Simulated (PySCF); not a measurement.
# Geometry relaxation, with input and output: CH₆FO₂Si₂

The run: geometry relaxation of CH₆FO₂Si₂, multiplicity 2, SMILES [O]C(F)([SiH3])O[SiH3]. Method and program: PBE0-D3(BJ)/def2-SVP geometry optimisation, gas phase (PySCF 2.14.0).

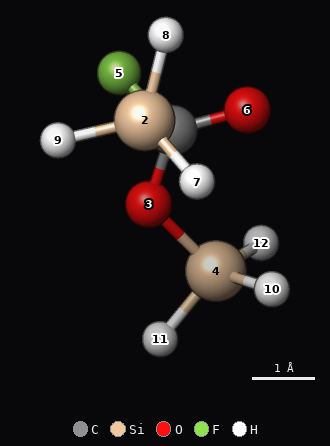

Fig. 1: The input geometry (ball-and-stick view, seen at an oblique angle; atoms are numbered from 1 in the order of the input). Bond lengths as drawn: C–F 1.38 Å, C–O 1.27 to 1.31 Å, C–Si 2.09 Å, H–Si 1.44 to 1.49 Å and O–Si 1.64 Å.

The input
```
{"job": {"xc": "PBE0", "basis": "def2-SVP", "d3": "d3bj", "grid": 2, "kind": "geom", "shake": 0.01}, "charge": 0, "multiplicity": 2}
C      0.677432     0.386163    -0.422249
Si    -0.328979    -0.871340    -1.747880
O      0.593997    -0.251775     0.721778
Si    -0.202525     0.439871     1.971891
F      1.951599     0.291211    -0.942100
O      0.049565     1.466338    -0.647664
H     -1.668821    -0.846564    -1.212584
H     -0.108242    -0.173133    -3.015673
H      0.380095    -2.128765    -1.564006
H     -1.648279     0.518785     1.610374
H      0.025100    -0.607703     2.963924
H      0.317550     1.749328     2.301187
```

The first line tells a small driver script what to run in PySCF; the rest is the geometry in Å.

Command:
```bash
OMP_NUM_THREADS=1 python <driver script> task.json out
```

Output
```
step   0  E = -869.99644599  max force = 0.050131
step   1  E = -870.00786201  max force = 0.007973
step   2  E = -870.00859719  max force = 0.003353
step   3  E = -870.00887711  max force = 0.003795
step   4  E = -870.00901438  max force = 0.002898
step   5  E = -870.00911245  max force = 0.001643
step   6  E = -870.00915370  max force = 0.001478
step   7  E = -870.00916741  max force = 0.000862
step   8  E = -870.00917078  max force = 0.000309
optimisation converged
```

Trajectory as extended XYZ (Å, eV, eV/Å), 9 frames, from step=0 to step=8
```
12
Properties=species:S:1:pos:R:3:forces:R:3 step=0 energy=-23673.80913
C     0.6774    0.3862   -0.4223   -0.3937   1.3537  -2.5778
Si   -0.3290   -0.8713   -1.7479    0.6426   1.0114   0.2079
O     0.5940   -0.2518    0.7218    1.4820  -1.2914   0.0449
Si   -0.2025    0.4399    1.9719   -1.7106  -0.0022   1.0155
F     1.9516    0.2912   -0.9421    0.0271  -0.0630   0.3437
O     0.0496    1.4663   -0.6477    0.4298  -0.7692   0.3581
H    -1.6688   -0.8466   -1.2126   -0.8772  -0.1579   0.1120
H    -0.1082   -0.1731   -3.0157   -0.1245  -0.1147  -0.5039
H     0.3801   -2.1288   -1.5640    0.1887  -0.6292  -0.1004
H    -1.6483    0.5188    1.6104   -0.0143   0.0703   0.1620
H     0.0251   -0.6077    2.9639   -0.0181  -0.0951   0.6804
H     0.3175    1.7493    2.3012    0.3683   0.6874   0.2576
12
Properties=species:S:1:pos:R:3:forces:R:3 step=1 energy=-23674.11977
C     0.6903    0.3780   -0.4587    0.0719  -0.0983  -0.1012
Si   -0.3080   -0.8421   -1.8160    0.2154   0.4100   0.2396
O     0.6177   -0.2536    0.7441    0.2101  -0.0520   0.0269
Si   -0.2188    0.4349    2.0542   -0.2451  -0.1939  -0.2140
F     1.9863    0.2934   -0.9064   -0.0458  -0.0157   0.0495
O     0.0608    1.4392   -0.6813   -0.0677   0.0408  -0.0407
H    -1.7020   -0.8577   -1.3375   -0.2313  -0.0644  -0.0132
H    -0.1214   -0.2063   -3.1387   -0.0443  -0.0621  -0.1199
H     0.3645   -2.1542   -1.6803    0.0332  -0.1589  -0.0594
H    -1.6722    0.5006    1.7364   -0.0152   0.0294   0.0407
H     0.0255   -0.5381    3.1422    0.0266  -0.0002   0.1292
H     0.3159    1.7783    2.3590    0.0924   0.1654   0.0624
12
Properties=species:S:1:pos:R:3:forces:R:3 step=2 energy=-23674.13978
C     0.7225    0.3741   -0.4507    0.1111  -0.1724  -0.0882
Si   -0.3098   -0.8159   -1.7976    0.0128   0.1625   0.0869
O     0.6557   -0.2594    0.7524    0.1208  -0.0169   0.0436
Si   -0.2288    0.4199    2.0380   -0.0963   0.0059  -0.0137
F     2.0130    0.2773   -0.9083   -0.0772   0.0094   0.0515
O     0.0973    1.4404   -0.6670   -0.0682   0.0661  -0.0330
H    -1.7165   -0.8357   -1.3215   -0.0131  -0.0177  -0.0179
H    -0.1493   -0.2010   -3.1381   -0.0187  -0.0297  -0.0207
H     0.3365   -2.1534   -1.6971    0.0003  -0.0185  -0.0212
H    -1.6830    0.4369    1.7153    0.0087  -0.0012  -0.0036
H     0.0376   -0.5058    3.1687    0.0087   0.0179   0.0054
H     0.2635    1.7950    2.3228    0.0112  -0.0054   0.0109
12
Properties=species:S:1:pos:R:3:forces:R:3 step=3 energy=-23674.14740
C     0.7607    0.3645   -0.4434    0.1266  -0.1951  -0.0235
Si   -0.3177   -0.7882   -1.7714   -0.0797   0.0170  -0.0335
O     0.7056   -0.2633    0.7646    0.0562   0.0189   0.0281
Si   -0.2377    0.4058    2.0158   -0.0151   0.0775   0.0534
F     2.0420    0.2560   -0.9145   -0.0573   0.0224   0.0296
O     0.1391    1.4367   -0.6528   -0.0712   0.0823  -0.0389
H    -1.7219   -0.7989   -1.2788    0.0468   0.0051   0.0033
H    -0.1875   -0.1862   -3.1223    0.0049   0.0035   0.0181
H     0.3001   -2.1444   -1.7048    0.0009   0.0253   0.0071
H    -1.6839    0.3537    1.6648    0.0035  -0.0096  -0.0182
H     0.0463   -0.4712    3.1813   -0.0025  -0.0044  -0.0243
H     0.1936    1.8078    2.2786   -0.0130  -0.0429  -0.0011
12
Properties=species:S:1:pos:R:3:forces:R:3 step=4 energy=-23674.15113
C     0.7911    0.3557   -0.4409    0.0919  -0.1490   0.0332
Si   -0.3277   -0.7704   -1.7492   -0.0919  -0.0281  -0.0727
O     0.7493   -0.2597    0.7749    0.0186   0.0602   0.0016
Si   -0.2417    0.3980    1.9976    0.0130   0.0551   0.0484
F     2.0636    0.2413   -0.9250   -0.0316   0.0201   0.0150
O     0.1677    1.4305   -0.6500   -0.0461   0.0459  -0.0330
H    -1.7220   -0.7685   -1.2301    0.0460   0.0060   0.0102
H    -0.2218   -0.1715   -3.1036    0.0132   0.0137   0.0242
H     0.2722   -2.1363   -1.7039    0.0020   0.0256   0.0128
H    -1.6761    0.2932    1.6115    0.0031  -0.0031  -0.0119
H     0.0443   -0.4545    3.1806   -0.0063  -0.0121  -0.0244
H     0.1397    1.8146    2.2550   -0.0119  -0.0343  -0.0033
12
Properties=species:S:1:pos:R:3:forces:R:3 step=5 energy=-23674.15380
C     0.8128    0.3474   -0.4416    0.0358  -0.0663   0.0845
Si   -0.3386   -0.7619   -1.7332   -0.0493  -0.0188  -0.0554
O     0.7863   -0.2483    0.7844   -0.0184   0.0820  -0.0225
Si   -0.2413    0.3969    1.9858    0.0245  -0.0097   0.0065
F     2.0783    0.2335   -0.9355    0.0015   0.0063  -0.0082
O     0.1816    1.4200   -0.6577   -0.0162  -0.0037  -0.0222
H    -1.7200   -0.7510   -1.1855    0.0167  -0.0012   0.0093
H    -0.2513   -0.1593   -3.0865    0.0110   0.0109   0.0134
H     0.2527   -2.1317   -1.7025    0.0013   0.0074   0.0063
H    -1.6630    0.2613    1.5638    0.0001   0.0072   0.0009
H     0.0351   -0.4529    3.1723   -0.0056  -0.0091  -0.0093
H     0.1060    1.8184    2.2531   -0.0014  -0.0050  -0.0032
12
Properties=species:S:1:pos:R:3:forces:R:3 step=6 energy=-23674.15492
C     0.8159    0.3433   -0.4431   -0.0117  -0.0187   0.0760
Si   -0.3432   -0.7651   -1.7317   -0.0022   0.0089  -0.0170
O     0.7968   -0.2385    0.7886   -0.0166   0.0672  -0.0301
Si   -0.2382    0.4018    1.9864    0.0167  -0.0403  -0.0211
F     2.0792    0.2344   -0.9401    0.0151  -0.0032  -0.0097
O     0.1752    1.4100   -0.6687    0.0038  -0.0211  -0.0090
H    -1.7184   -0.7566   -1.1722   -0.0077  -0.0059   0.0055
H    -0.2601   -0.1552   -3.0812    0.0029   0.0020   0.0006
H     0.2518   -2.1330   -1.7058   -0.0011  -0.0074  -0.0025
H    -1.6564    0.2731    1.5509   -0.0015   0.0086   0.0057
H     0.0262   -0.4613    3.1655   -0.0027  -0.0018   0.0031
H     0.1098    1.8194    2.2684    0.0050   0.0117  -0.0015
12
Properties=species:S:1:pos:R:3:forces:R:3 step=7 energy=-23674.15530
C     0.8142    0.3407   -0.4434   -0.0200   0.0001   0.0443
Si   -0.3449   -0.7691   -1.7336    0.0150   0.0169   0.0043
O     0.7986   -0.2322    0.7907   -0.0102   0.0312  -0.0172
Si   -0.2353    0.4063    1.9893    0.0077  -0.0281  -0.0172
F     2.0776    0.2349   -0.9410    0.0141  -0.0064  -0.0098
O     0.1679    1.4028   -0.6763    0.0050  -0.0137  -0.0054
H    -1.7189   -0.7658   -1.1711   -0.0103  -0.0047   0.0016
H    -0.2621   -0.1540   -3.0805   -0.0021  -0.0026  -0.0039
H     0.2530   -2.1359   -1.7117   -0.0021  -0.0082  -0.0048
H    -1.6540    0.2889    1.5523   -0.0009   0.0042   0.0033
H     0.0223   -0.4650    3.1639   -0.0003   0.0022   0.0049
H     0.1201    1.8208    2.2782    0.0040   0.0092  -0.0001
12
Properties=species:S:1:pos:R:3:forces:R:3 step=8 energy=-23674.15539
C     0.8138    0.3391   -0.4433   -0.0159   0.0009   0.0126
Si   -0.3459   -0.7704   -1.7339    0.0098   0.0093   0.0048
O     0.7996   -0.2288    0.7920   -0.0023   0.0090  -0.0074
Si   -0.2336    0.4086    1.9909    0.0024  -0.0071  -0.0037
F     2.0770    0.2323   -0.9420    0.0072  -0.0040  -0.0028
O     0.1658    1.3991   -0.6811    0.0049  -0.0052  -0.0003
H    -1.7200   -0.7695   -1.1707   -0.0044  -0.0017  -0.0003
H    -0.2637   -0.1541   -3.0803   -0.0026  -0.0028  -0.0024
H     0.2511   -2.1382   -1.7153   -0.0015  -0.0038  -0.0027
H    -1.6529    0.2947    1.5552    0.0002   0.0004   0.0001
H     0.0230   -0.4633    3.1653    0.0009   0.0024   0.0022
H     0.1242    1.8230    2.2800    0.0012   0.0027   0.0000
```

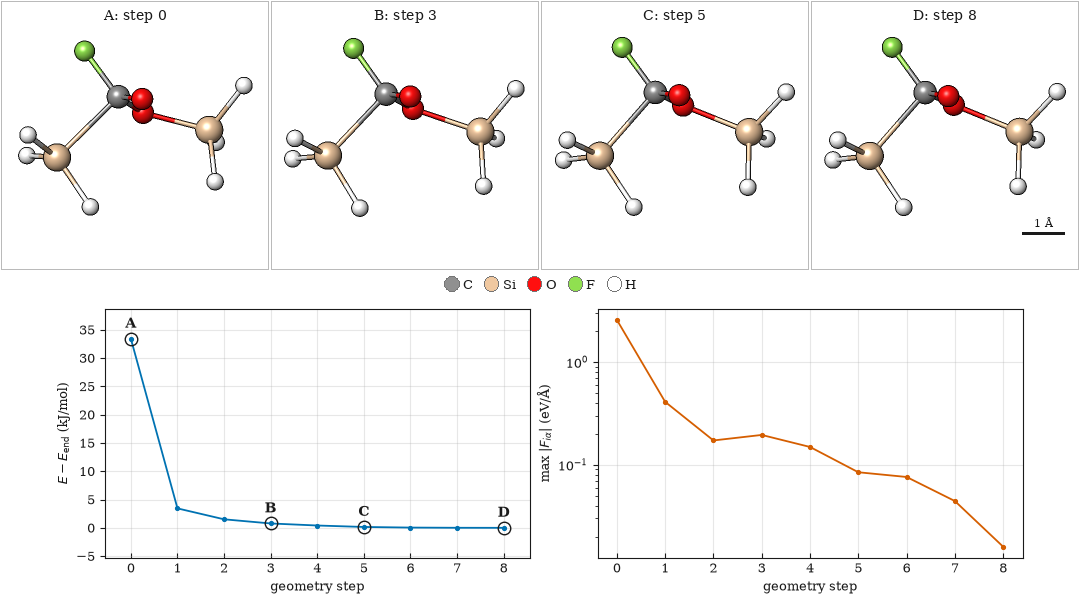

Fig. 2: Frames of the relaxation (ball-and-stick view, seen at a tilt) above the curves, on which the letters mark them (steps are counted from 0).

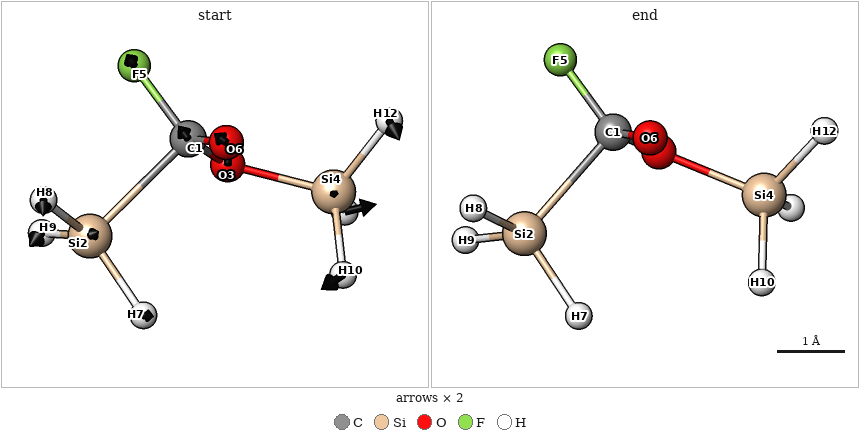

Fig. 3: Before (left) and after (right) the relaxation, at one scale (ball-and-stick view, seen at a tilt). The black arrows give the displacements, magnified 2 times. The atom that moves furthest after the best rigid fit is H11 (0.25 Å). By element the largest moves are H 0.25 Å, O 0.22 Å, C 0.14 Å, F 0.14 Å, Si 0.10 Å. Among the contacts that change: O3–Si4 1.636 → 1.706 Å, C1–O3 1.313 → 1.360 Å, Si2–H7 1.443 → 1.485 Å, Si4–H12 1.447 → 1.487 Å. Among the angles that change: C1–Si2–H8 101.0° → 108.3°, Si2–C1–O6 99.3° → 92.6°, Si2–C1–O3 103.3° → 109.8°. Over 8 geometry steps the energy falls by 33.4 kJ/mol. Largest force component: 2.6 eV/Å at the start, 0.016 eV/Å at the end. (Atoms are counted from 1 in the order of the input.)

Summary

- outcome: converged
- total energy: −870.009171 hartree
- ⟨S²⟩: 0.756
- dipole moment: 2.26 D
- point group: C1
- hardware: 1 CPU thread, shared host
- wall time: 1.9 min
- peak memory: 0.69 GiB

Hardware: one thread of Arm Neoverse V2. The machine was shared with other jobs.
